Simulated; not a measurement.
**B4As3N: the cell at several levels of theory**

How does the equilibrium cell of an ordered 8-atom cell of B4As3N on the zincblende lattice (Amm2) depend on the functional? It is relaxed with PBE and r2SCAN. This is a trial cell built on a prototype, not taken from a measured structure, and it needn't be the compound's ground state.

Code: an electronic-structure code. PAW datasets, plane waves, zero pressure. These are computed values for a spin-unpolarised cell that may be hypothetical; none is a measurement.

**1. Starting point**

This is the cell as the run starts from it, not yet at rest; its lengths are not the crystal's.

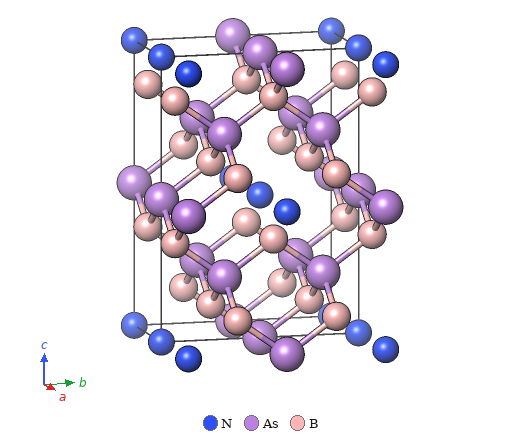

The cell seen slightly off an axis (nitrogen blue, arsenic purple, boron pink). 2×1×1 conventional cells are drawn.

Structure file:

```
N As B
1.0
     3.06684    0.00000    0.00000
     0.00000    3.06684    4.33717
     0.00000   -3.06684    4.33717
N As B
1 3 4
Direct
  0.00000 0.00000 0.00000
  0.50000 0.00000 0.50000
  0.50000 0.50000 0.00000
  0.00000 0.50000 0.50000
  0.50000 0.87500 0.87500
  0.00000 0.87500 0.37500
  0.00000 0.37500 0.87500
  0.50000 0.37500 0.37500
```

**2. Relaxation with PBE**

Input file input.yaml:

```yaml
crystal:
  lattice:
    - [3.0668428076, 0.0, 0.0]
    - [0.0, 3.0668428076, 4.3371706922]
    - [0.0, -3.0668428076, 4.3371706922]
  atoms:
    - { symbol: "N", position: [0.0, 0.0, 0.0] }
    - { symbol: As, position: [0.5, 0.0, 0.5] }
    - { symbol: As, position: [0.5, 0.5, 0.0] }
    - { symbol: As, position: [0.0, 0.5, 0.5] }
    - { symbol: B, position: [0.5, 0.875, 0.875] }
    - { symbol: B, position: [0.0, 0.875, 0.375] }
    - { symbol: B, position: [0.0, 0.375, 0.875] }
    - { symbol: B, position: [0.5, 0.375, 0.375] }
kpoints:
  mp_grid: { grid: [8, 6, 6] }
hamiltonian:
  xc: pbe
scf:
  occupations: { method: fermi_dirac, width: 0.02 }
relax:
  f_tol: 0.005
  cell: {}
```

Run with:

```console
> dft run input.yaml --threads 4 --pin off --max-ram 6451MiB --backend cpu --events-out ev --progress --plain --runs-dir out
```

Standard output:

```text
Warning: RAYON_NUM_THREADS=4 ignored (pool sized by the plan → 4); use --threads N
Engine: dft, x86_64-unknown-linux-gnu
Pseudopotentials: kind: paw
Pseudopotential: N, paw, valence charge 5, recommended cutoff 420 eV (normal), N.paw
Pseudopotential: As, paw, valence charge 15, recommended cutoff 420 eV (normal), As.paw
Pseudopotential: B, paw, valence charge 3, recommended cutoff 420 eV (normal), B.paw
Functional definition: PBE
  parameter kappa = 0.804
  parameter beta = 0.06672455060314922
  exchange = pbe_x(kappa = kappa, mu = beta*pi^2/3)
  correlation = pbe_c(beta = beta)
Crystal: 8 atoms, lattice volume = 81.587 Å³
Basis set: ecut = 420 eV, 1583 PW (Γ), exchange–correlation on 48×72×72 points (8 copies of the dense FFT grid, shifted against one another)
Bands: 39, of which v1, the nominal top of the filled ones, is band 31 counted from 1 (30 counted from 0)
Symmetry: 4 space group operations
Space group: Amm2 (ITA 38), of the structure as read, at distance tolerance 4.3e-5 Å
k-points: 65 of 288 (time reversal used)
Non-local potential: N, projectors of the file, l = 0: 2, l = 1: 2, l = 2: 1
Non-local potential: As, projectors of the file, l = 0: 2, l = 1: 2, l = 2: 3, l = 3: 1
Non-local potential: B, projectors of the file, l = 0: 2, l = 1: 2, l = 2: 1
PAW form: soft (Blöchl's): semilocal exchange-correlation on the pseudo side does not see the compensation charge
PAW one-centre angular grid: N, 110 points (default); XC on 64 Gauss nodes
PAW one-centre angular grid: As, 590 points (default); XC on 64 Gauss nodes
PAW one-centre angular grid: B, 110 points (default); XC on 64 Gauss nodes
Initial density: superposition of atomic densities (neutral atoms: chi_scale 0, normalization atom), corrected by the library's trained network
Initial wavefunctions: pseudopotential atomic-orbital guess
Functional: x = pbe(κ = 0.804, μ = 0.2195149727645171), c = pbe(β = 0.06672455060314922)
SCF iter   1: F=—  HF=-15571.613917 eV  |F-HF|=—  |Δ(HF+E_count)|=         —  Δρ=3.77e-3  dr2=1.29e-2  ethr=1.77e-3  ⟨swp⟩=5.9  Hψ=10136  notcnv=0  defer=10
preconditioner: auto → Resta (q_TF=auto, 2.606 Å⁻¹)  ε∞=4.7  [insulator: Δε(μ)=0.047 eV  Ē_g=12.074 eV  σ=0.020 eV  W_gap=0.52  n_scr=30 (ndim 8)  ℏωp=23.3 eV  f_vac=0.000  D(μ)=0.13/eV (n_scr^D=0)  ε∞_Penn≈4.7]
SCF iter   2: F=—  HF=-15571.611142 eV  |F-HF|=—  |Δ(HF+E_count)|=   2.78e-3  Δρ=1.86e-3  dr2=3.30e-3  ethr=2.08e-5  ⟨swp⟩=2.0  Hψ=3477  notcnv=0  defer=138
SCF iter   3: F=—  HF=-15571.611284 eV  |F-HF|=—  |Δ(HF+E_count)|=   1.42e-4  Δρ=4.96e-4  dr2=2.81e-4  ethr=5.33e-6  ⟨swp⟩=2.0  Hψ=4794  notcnv=0  defer=138
SCF iter   4: F=—  HF=-15571.611039 eV  |F-HF|=—  |Δ(HF+E_count)|=   2.45e-4  Δρ=2.38e-4  dr2=5.06e-5  ethr=4.52e-7  ⟨swp⟩=2.0  Hψ=4416  notcnv=0  defer=138
SCF iter   5: F=—  HF=-15571.611050 eV  |F-HF|=—  |Δ(HF+E_count)|=   1.14e-5  Δρ=6.41e-5  dr2=3.88e-6  ethr=8.16e-8  ⟨swp⟩=2.0  Hψ=4413  notcnv=0  defer=138
SCF iter   6: F=—  HF=-15571.611046 eV  |F-HF|=—  |Δ(HF+E_count)|=   4.22e-6  Δρ=2.00e-5  dr2=3.55e-7  ethr=6.25e-9  ⟨swp⟩=2.0  Hψ=4412  notcnv=0  defer=138
SCF iter   7: F=-15571.611046 eV  HF=-15571.611046 eV  |F-HF|=8.36e-8  |Δ(HF+E_count)|=   1.15e-7  Δρ=6.54e-6  dr2=2.82e-8  ethr=1.61e-10  ⟨swp⟩=4.0  Hψ=8838  notcnv=0
SCF 1 converged in 7 iterations: F = -15571.611046 eV  dr2 = 2.82e-8
relax step   1: F+E_penalty+E_count = -15571.61104584 eV  Δ(F+E_penalty+E_count) = +0.000e0 eV  max|allowed force component| = 5.873e0 eV/Å  Δτ_max = 0.0000 Å  P = +41.327 GPa  Ω = 81.587 Å³  (7 SCF iters, dr2 threshold 1.00e-7 eV, accepted)
Crystal: 8 atoms, lattice volume = 89.057 Å³
Basis set: ecut = 420 eV, 1743 PW (Γ), exchange–correlation on 48×72×72 points (8 copies of the dense FFT grid, shifted against one another)
Initial density: handed on by an earlier stage of this run
Initial wavefunctions: those handed on with the density
iter 1 solved again at ethr=7.67e-4 eV; its pass at ethr=3.10e-3 eV (dr2=4.76e-1 eV) is discarded
SCF iter   1: F=—  HF=-15574.151714 eV  |F-HF|=—  |Δ(HF+E_count)|=         —  Δρ=2.08e-2  dr2=4.82e-1  ethr=7.67e-4  ⟨swp⟩=1.5  Hψ=12758  notcnv=0
preconditioner: auto → Resta (q_TF=auto, 2.568 Å⁻¹)  ε∞=4.7  [insulator: Δε(μ)=0.164 eV  Ē_g=11.532 eV  σ=0.020 eV  W_gap=0.97  n_scr=30 (ndim 8)  ℏωp=22.3 eV  f_vac=0.002  D(μ)=0.02/eV (n_scr^D=0)  ε∞_Penn≈4.7]
SCF iter   2: F=—  HF=-15574.054402 eV  |F-HF|=—  |Δ(HF+E_count)|=   9.73e-2  Δρ=1.09e-2  dr2=1.29e-1  ethr=7.67e-4  ⟨swp⟩=2.1  Hψ=3096  notcnv=0
SCF iter   3: F=—  HF=-15574.023492 eV  |F-HF|=—  |Δ(HF+E_count)|=   3.09e-2  Δρ=1.45e-3  dr2=2.34e-3  ethr=2.07e-4  ⟨swp⟩=3.1  Hψ=4324  notcnv=0
SCF iter   4: F=—  HF=-15574.024437 eV  |F-HF|=—  |Δ(HF+E_count)|=   9.45e-4  Δρ=4.67e-4  dr2=2.14e-4  ethr=3.77e-6  ⟨swp⟩=2.0  Hψ=4441  notcnv=0  defer=11
SCF iter   5: F=—  HF=-15574.024372 eV  |F-HF|=—  |Δ(HF+E_count)|=   6.46e-5  Δρ=2.13e-4  dr2=3.52e-5  ethr=3.46e-7  ⟨swp⟩=2.0  Hψ=4481  notcnv=0  defer=11
SCF iter   6: F=—  HF=-15574.024406 eV  |F-HF|=—  |Δ(HF+E_count)|=   3.40e-5  Δρ=5.28e-5  dr2=2.00e-6  ethr=5.67e-8  ⟨swp⟩=2.0  Hψ=3947  notcnv=0  defer=11
SCF iter   7: F=-15574.024410 eV  HF=-15574.024410 eV  |F-HF|=8.95e-8  |Δ(HF+E_count)|=   3.50e-6  Δρ=1.09e-5  dr2=8.98e-8  ethr=1.29e-9  ⟨swp⟩=4.0  Hψ=8841  notcnv=0
SCF 2 converged in 7 iterations: F = -15574.024410 eV  dr2 = 8.98e-8
relax step   2: F+E_penalty+E_count = -15574.02440975 eV  Δ(F+E_penalty+E_count) = -2.413e0 eV  max|allowed force component| = 1.841e0 eV/Å  Δτ_max = 0.1259 Å  P = +13.165 GPa  Ω = 89.057 Å³  energy of the carried Pulay correction = -1.135e-2 eV  (7 SCF iters, dr2 threshold 8.00e-7 eV, accepted)
Crystal: 8 atoms, lattice volume = 94.007 Å³
Basis set: ecut = 420 eV, 1847 PW (Γ), exchange–correlation on 48×72×72 points (8 copies of the dense FFT grid, shifted against one another)
iter 1 solved again at ethr=3.55e-4 eV; its pass at ethr=3.10e-3 eV (dr2=2.20e-1 eV) is discarded
SCF iter   1: F=—  HF=-15574.656683 eV  |F-HF|=—  |Δ(HF+E_count)|=         —  Δρ=1.43e-2  dr2=2.21e-1  ethr=3.55e-4  ⟨swp⟩=1.7  Hψ=15105  notcnv=0
preconditioner: auto → Kerker (q_TF=auto, 2.545 Å⁻¹)  [metal: Δε(μ)=0.027 eV  Ē_g=11.133 eV  σ=0.020 eV  W_gap=0.32  n_scr=30 (ndim 8)  ℏωp=21.7 eV  f_vac=0.003  D(μ)=0.77/eV (n_scr^D=4)]
SCF iter   2: F=—  HF=-15574.621181 eV  |F-HF|=—  |Δ(HF+E_count)|=   3.55e-2  Δρ=7.78e-3  dr2=6.61e-2  ethr=3.55e-4  ⟨swp⟩=2.3  Hψ=3477  notcnv=0
preconditioner: auto → Resta (q_TF=auto, 2.545 Å⁻¹)  ε∞=4.8  [insulator: Δε(μ)=0.055 eV  Ē_g=11.116 eV  σ=0.020 eV  W_gap=0.60  n_scr=30 (ndim 8)  ℏωp=21.7 eV  f_vac=0.002  D(μ)=0.55/eV (n_scr^D=0)  ε∞_Penn≈4.8]
SCF iter   3: F=—  HF=-15574.609195 eV  |F-HF|=—  |Δ(HF+E_count)|=   1.20e-2  Δρ=3.23e-3  dr2=1.17e-2  ethr=1.07e-4  ⟨swp⟩=3.1  Hψ=4293  notcnv=0
SCF iter   4: F=—  HF=-15574.607605 eV  |F-HF|=—  |Δ(HF+E_count)|=   1.59e-3  Δρ=6.44e-4  dr2=3.74e-4  ethr=1.88e-5  ⟨swp⟩=2.2  Hψ=3963  notcnv=0  defer=2
SCF iter   5: F=—  HF=-15574.607874 eV  |F-HF|=—  |Δ(HF+E_count)|=   2.69e-4  Δρ=1.97e-4  dr2=4.32e-5  ethr=6.03e-7  ⟨swp⟩=2.0  Hψ=4637  notcnv=0  defer=2
SCF iter   6: F=—  HF=-15574.607877 eV  |F-HF|=—  |Δ(HF+E_count)|=   3.47e-6  Δρ=7.89e-5  dr2=5.27e-6  ethr=6.96e-8  ⟨swp⟩=2.0  Hψ=4520  notcnv=0  defer=2
SCF iter   7: F=-15574.607882 eV  HF=-15574.607882 eV  |F-HF|=6.18e-7  |Δ(HF+E_count)|=   4.63e-6  Δρ=2.29e-5  dr2=3.51e-7  ethr=1.29e-9  ⟨swp⟩=5.0  Hψ=9765  notcnv=0
SCF 3 converged in 7 iterations: F = -15574.607882 eV  dr2 = 3.51e-7
relax step   3: F+E_penalty+E_count = -15574.60788243 eV  Δ(F+E_penalty+E_count) = -5.835e-1 eV  max|allowed force component| = 5.248e-1 eV/Å  Δτ_max = 0.1107 Å  P = +0.733 GPa  Ω = 94.007 Å³  energy of the carried Pulay correction = -1.835e-2 eV  (7 SCF iters, dr2 threshold 8.00e-7 eV, accepted)
[... from here on, the SCF cycles and remarks between the steps are left out ...]
relax step   4: F+E_penalty+E_count = -15574.68028117 eV  Δ(F+E_penalty+E_count) = -7.240e-2 eV  max|allowed force component| = 4.797e-1 eV/Å  Δτ_max = 0.0440 Å  P = +2.051 GPa  Ω = 93.510 Å³  energy of the carried Pulay correction = -1.766e-2 eV  (7 SCF iters, dr2 threshold 8.00e-7 eV, accepted)
relax step   5: F+E_penalty+E_count = -15574.70179831 eV  Δ(F+E_penalty+E_count) = -2.152e-2 eV  max|allowed force component| = 5.297e-2 eV/Å  Δτ_max = 0.0287 Å  P = +0.393 GPa  Ω = 94.458 Å³  energy of the carried Pulay correction = -1.896e-2 eV  (6 SCF iters, dr2 threshold 8.00e-7 eV, accepted)
relax step   6: F+E_penalty+E_count = -15574.70294028 eV  Δ(F+E_penalty+E_count) = -1.142e-3 eV  max|allowed force component| = 1.526e-2 eV/Å  Δτ_max = 0.0073 Å  P = -0.025 GPa  Ω = 94.735 Å³  energy of the carried Pulay correction = -1.934e-2 eV  (5 SCF iters, dr2 threshold 8.00e-7 eV, accepted)
relax step   7: F+E_penalty+E_count = -15574.70300041 eV  Δ(F+E_penalty+E_count) = -6.013e-5 eV  max|allowed force component| = 1.554e-3 eV/Å  Δτ_max = 0.0011 Å  P = -0.002 GPa  Ω = 94.723 Å³  energy of the carried Pulay correction = -1.933e-2 eV  (5 SCF iters, dr2 threshold 2.87e-8 eV, accepted)
relax step   8: F+E_penalty+E_count = -15574.74108007 eV  Δ(F+E_penalty+E_count) = -3.808e-2 eV  max|allowed force component| = 5.568e-3 eV/Å  Δτ_max = 0.0000 Å  P = +0.485 GPa  Ω = 94.723 Å³  stress off target by 4.97e-1 GPa  SCF on the basis re-selected at this cell (its energy is not comparable with the rows above)  (7 SCF iters)
relax step   9: F+E_penalty+E_count = -15574.74113305 eV  Δ(F+E_penalty+E_count) = -5.298e-5 eV  max|allowed force component| = 6.447e-3 eV/Å  Δτ_max = 0.0006 Å  P = -0.004 GPa  Ω = 95.028 Å³  energy of the carried Pulay correction = -4.030e-4 eV  (5 SCF iters, dr2 threshold 6.18e-7 eV, accepted)
relax step  10: F+E_penalty+E_count = -15574.74113589 eV  Δ(F+E_penalty+E_count) = -2.836e-6 eV  max|allowed force component| = 3.028e-4 eV/Å  Δτ_max = 0.0004 Å  P = +0.001 GPa  Ω = 95.029 Å³  energy of the carried Pulay correction = -4.036e-4 eV  (4 SCF iters, dr2 threshold 2.60e-9 eV, accepted)
iter 1 solved again at ethr=8.08e-8 eV; its pass at ethr=3.10e-3 eV (dr2=5.01e-5 eV) is discarded
SCF iter   1: F=—  HF=-15574.741511 eV  |F-HF|=—  |Δ(HF+E_count)|=         —  Δρ=1.28e-5  dr2=1.38e-8  ethr=8.08e-8  ⟨swp⟩=3.0  Hψ=15839  notcnv=0
eigensolver tolerance schedule: the retry pair's looser diagonalisation over-reported the residual by 3636.87 of it (diagonalisation noise at 0.10 of the residual, at the tolerance the schedule requests for it); recorded, not acted on — ethr = c·dr2/N_el stays at c = 1.0e-1
SCF iter   2: F=—  HF=-15574.741530 eV  |F-HF|=—  |Δ(HF+E_count)|=   1.86e-5  Δρ=6.65e-6  dr2=4.42e-9  ethr=2.22e-11  ⟨swp⟩=2.7  Hψ=4657  notcnv=0
SCF iter   3: F=—  HF=-15574.741530 eV  |F-HF|=—  |Δ(HF+E_count)|=   1.62e-7  Δρ=1.57e-6  dr2=4.04e-10  ethr=7.12e-12  ⟨swp⟩=2.0  Hψ=3575  notcnv=0
SCF iter   4: F=-15574.741530 eV  HF=-15574.741530 eV  |F-HF|=1.29e-10  |Δ(HF+E_count)|=   6.97e-9  Δρ=2.24e-7  dr2=3.73e-11  ethr=1.00e-12  ⟨swp⟩=4.0  Hψ=8843  notcnv=0
SCF 11 converged in 4 iterations: F = -15574.741530 eV  dr2 = 3.73e-11
relax step  11: F+E_penalty+E_count = -15574.74153009 eV  Δ(F+E_penalty+E_count) = -3.942e-4 eV  max|allowed force component| = 2.970e-4 eV/Å  Δτ_max = 0.0000 Å  P = +0.002 GPa  Ω = 95.029 Å³  stress off target by 4.13e-3 GPa  SCF on the basis re-selected at this cell (its energy is not comparable with the rows above)  (4 SCF iters)
basis re-selected at this cell: Δ(F+E_penalty+E_count) = -3.942e-4 eV, ΔP = +0.001 GPa vs the last step (what re-selecting the basis moved, of the pressure what is left beyond the Pulay correction that the steps carried, after the strain that the cell walked since its last selection, with what the two solves' SCF thresholds leave and, on support functions, any second-order correction that the steps lacked; it is no measure of the basis error at this ecutwfc). This SCF's stress stands 4.13e-3 GPa from its target on what of the cell is left free (relax.cell.stress_tol is 5.00e-2 GPa) and its largest allowed force component is 2.97e-4 eV/Å (relax.f_tol is 5.00e-3 eV/Å): within both
SCF converged after 4 iterations
Free energy (F): -15574.741530 eV
Harris-Foulkes:  -15574.741530 eV  (|F-HF|=1.29e-10)
Internal energy: -15574.741286 eV  (E = F + TS)
E sigma→0 (E₀):  -15574.741408 eV
Entropy (-TS):   -0.000245 eV (-0.031 meV/atom)
Fermi energy:    11.471283 eV
--- Per-component energies (eV) ---
  E_band       = -601.228709
  E_kinetic    = 630.727251
  E_local      = -5429.187167  (includes V_loc(G=0)·N_el)
  E_nonlocal   = -1918.191743
  E_hartree    = 2959.810169
  E_xc         = -425.257616
  E_vxc        = -465.890436  (∫ρ·V_xc dr)
  E_paw        = -5949.910698  (= ΣΔE_a)
  E_vpaw       = 661.692882  (= ΣTr[D̂ρ^β])
  E_aug_tail   = 0.000109  (compensation charges beyond the density's cutoff)
  E_ewald      = -5442.731591
  E_smearing   = -0.000245  (= −TS)
  E_closure    = -0.000000  (closes the sum)
  Σ components = -15574.741530   (vs F -15574.741530, Δ=0.00e0)
--- Forces (eV/Å), atoms counted from 1 ---
  atom   1  N      0.00000000     0.00000000     0.00000961
  atom   2  As     0.00000000    -0.00020354     0.00007835
  atom   3  As     0.00000000     0.00020354     0.00007835
  atom   4  As     0.00000000     0.00000000    -0.00029708
  atom   5  B      0.00000000     0.00000000    -0.00008663
  atom   6  B      0.00000000     0.00029087     0.00006000
  atom   7  B      0.00000000    -0.00029087     0.00006000
  atom   8  B      0.00000000     0.00000000     0.00009707
  max |Σ_I F_I| component: 3.24e-7 eV/Å
--- Stress (GPa, compression-positive) ---
        0.000360       0.000000       0.000000
        0.000000       0.001564       0.000000
        0.000000       0.000000       0.004125
  P = ⅓ Tr σ = 0.0020 GPa (0.020 kbar)
--- Relaxed structure (9 steps of the walk, 9 accepted, 2 SCFs on fresh bases) ---
  F+E_penalty+E_count = -15574.74153009 eV   max|allowed force component| = 2.970e-4 eV/Å   (the final SCF, on the basis selected at the relaxed cell)
  cell:  # Å, volume = 95.0285 Å³
    - [3.2427079884664822, 0.0, 0.0]
    - [0.0, 3.2145262138881345, 4.558260124984615]
    - [0.0, -3.2145262138881345, 4.558260124984615]
  atoms:
    - { symbol: N, position: [0.0, 0.006899750705395861, 0.006899750705395861] }
    - { symbol: As, position: [0.5, 0.0047822661957260815, 0.49271678098989863] }
    - { symbol: As, position: [0.5, 0.49271678098989863, 0.0047822661957260815] }
    - { symbol: As, position: [0.0, 0.5016091318467892, 0.5016091318467892] }
    - { symbol: B, position: [0.5, 0.8954390527925192, 0.8954390527925192] }
    - { symbol: B, position: [0.0, 0.8963875026958503, 0.3246560968025105] }
    - { symbol: B, position: [0.0, 0.3246560968025105, 0.8963875026958503] }
    - { symbol: B, position: [0.5, 0.3775094179713105, 0.3775094179713105] }
```

It took 43 s on 4 threads of Intel Xeon Platinum 8259CL at 2.50GHz (Skylake/Cascade Lake), shared host; peak memory 0.58 GiB.

The steps:

| step | energy change (meV/atom) | largest force (eV/Å) | pressure (GPa) | volume (Å³/atom) |
| --- | --- | --- | --- | --- |
| 1 | 0.0 | 5.8730 | 41.33 | 10.198 |
| 2 | -301.7 | 1.8405 | 13.17 | 11.132 |
| 3 | -374.6 | 0.5248 | 0.73 | 11.751 |
| 4 | -383.7 | 0.4797 | 2.05 | 11.689 |
| 5 | -386.3 | 0.0530 | 0.39 | 11.807 |
| 6 | -386.5 | 0.0153 | -0.02 | 11.842 |
| 7 | -386.5 | 0.0016 | 0.00 | 11.840 |
| 8 | -391.3 | 0.0056 | 0.48 | 11.840 |
| 9 | -391.3 | 0.0064 | 0.00 | 11.879 |
| 10 | -391.3 | 0.0003 | 0.00 | 11.879 |
| 11 | -391.3 | 0.0003 | 0.00 | 11.879 |

Step 8 solves the same cell on a plane-wave basis chosen anew, so the energy can jump there without a move.

The table lists every geometry solved, with passes on a fresh basis, whose energies don't compare exactly with the rows above.

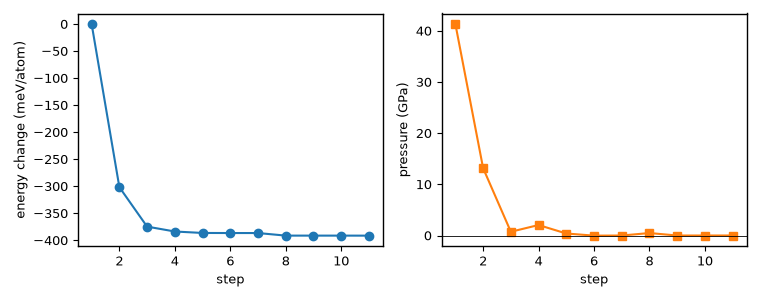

Energy (left) and pressure (right) by step.

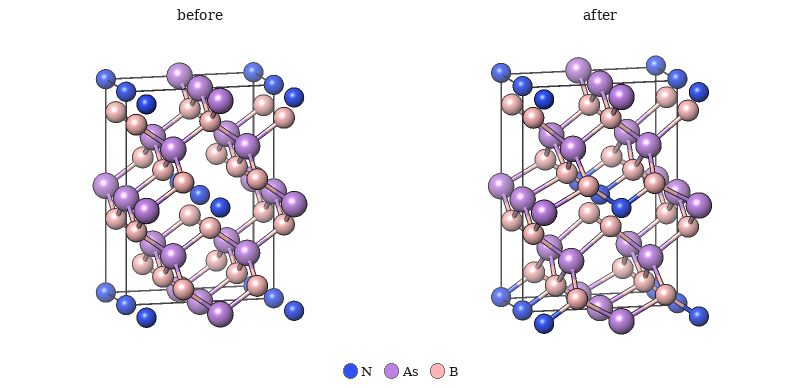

The cell before (left) and after (right), drawn at the same scale.

|  | before | after | change |
| --- | --- | --- | --- |
| a (Å) | 3.067 | 3.243 | +5.73 % |
| b (Å) | 6.134 | 6.429 | +4.82 % |
| c (Å) | 8.674 | 9.117 | +5.10 % |
| volume (Å³/atom) | 10.198 | 11.879 | +16.48 % |
| shortest distance (Å) | 1.878 | 1.670 | -11.10 % |
| space group | Amm2 | Amm2 | same |

[end of part 1 of 2]
